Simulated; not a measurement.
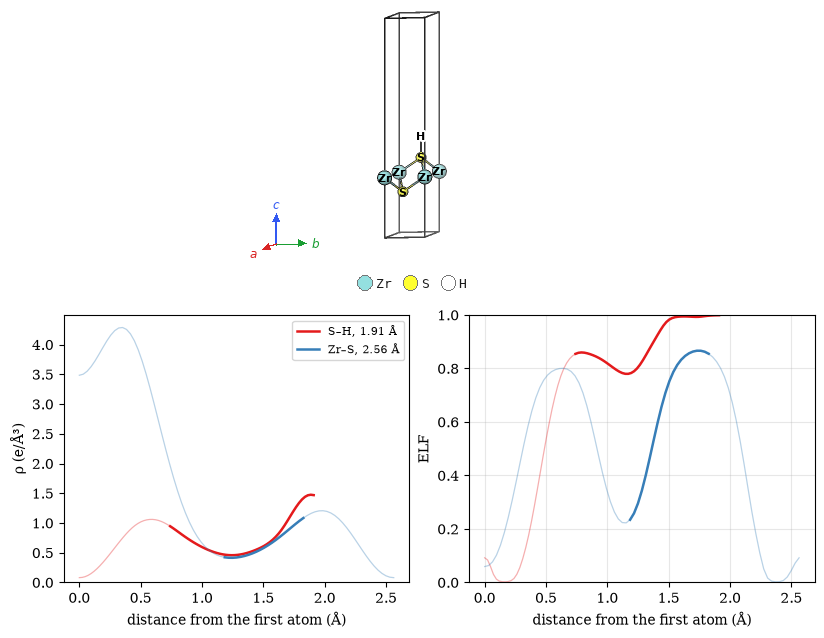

ZrHS$_{2}$ (slab). Valence charge density (pseudo) and electron localisation function along straight lines between neighbouring atoms. Thin, pale parts lie inside the atomic spheres. The structure is drawn too.

A point of a scan over the structure, not its minimum; not relaxed (largest force 1.6 eV/Å); PAW files of the earlier set (soft_1); spin-polarised.

Method: DFT PBE+D3(BJ), scalar-relativistic, plane waves, PAW.

In a PAW calculation such maps are meaningful between the atoms, not at the nuclei.

```
Zr S H
1.0
     3.64924    0.00000    0.00000
    -1.82462    3.16034    0.00000
     0.00000    0.00000   19.91731
Zr S H
1 2 1
Direct
  0.00000 0.00000 0.27407
  0.33333 0.66667 0.34730
  0.66667 0.33333 0.20083
  0.33333 0.66667 0.44320
```

> Compare the contacts.

S–H (1.91 Å): the density is about 0.65 e/Å³ at the midpoint; the ELF climbs to about 1 towards the hydrogen, as it does in any bond to H.
Zr–S (2.56 Å): the density is about 0.42 e/Å³ at the midpoint; the ELF peaks at about 0.85 in the valence shell of S, 0.8 Å from its nucleus, and is about 0.35 at the midpoint.

Run time: the PBE+D3(BJ) single point behind this (4 atoms in its input) took 20 s on one thread of Intel Xeon Platinum 8488C (Sapphire Rapids), with a peak memory of 0.49 GiB. Command: `dft run input.yaml --threads 1 --pin off --max-ram 3072MiB --backend cpu --events-out ev --progress --plain --runs-dir out`. The host was shared with other jobs. The program was a development build.
